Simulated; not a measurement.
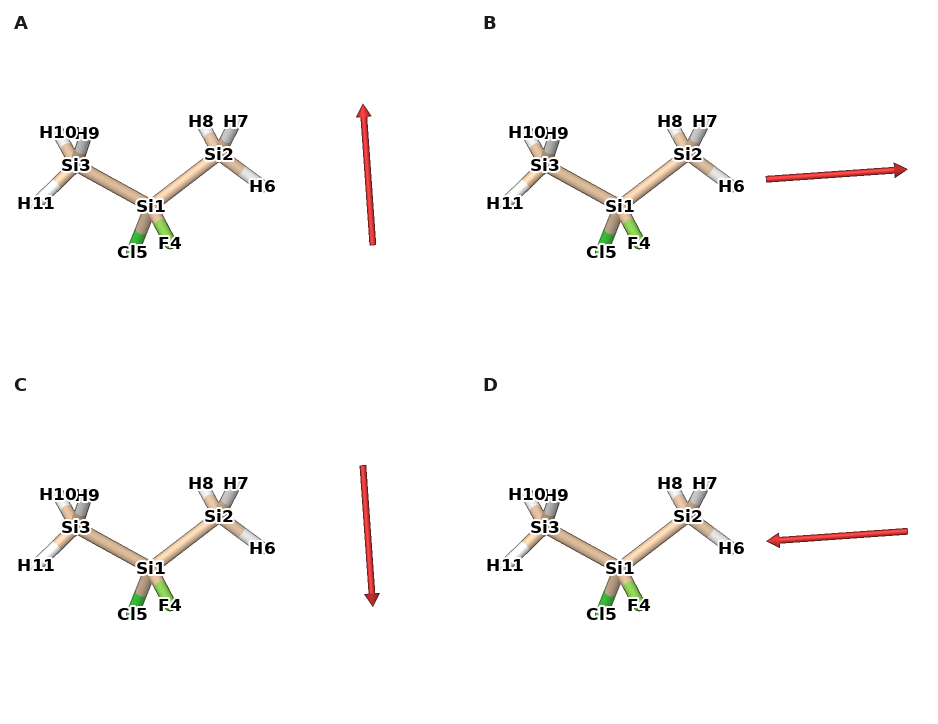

The same molecule four times, each with an arrow. The geometry was computed by an optimisation with PBE0-D4/def2-TZVP. Properties computed with RKS PBE0-D4/def2-TZVP.

Question: Which arrow points along the dipole moment, from the negative to the positive end?

Answer: A. The dipole moment is 1.58 D; it points from the side of Cl5 to the side of H7, H8, H9, H10 (the outermost atoms at the two ends).

Run time: the PBE0-D4/def2-TZVP vibrational analysis behind this took 58 s of wall time on one NVIDIA H100 GPU, with 4 threads of AMD EPYC 7R13. Shared host and GPU; development build.
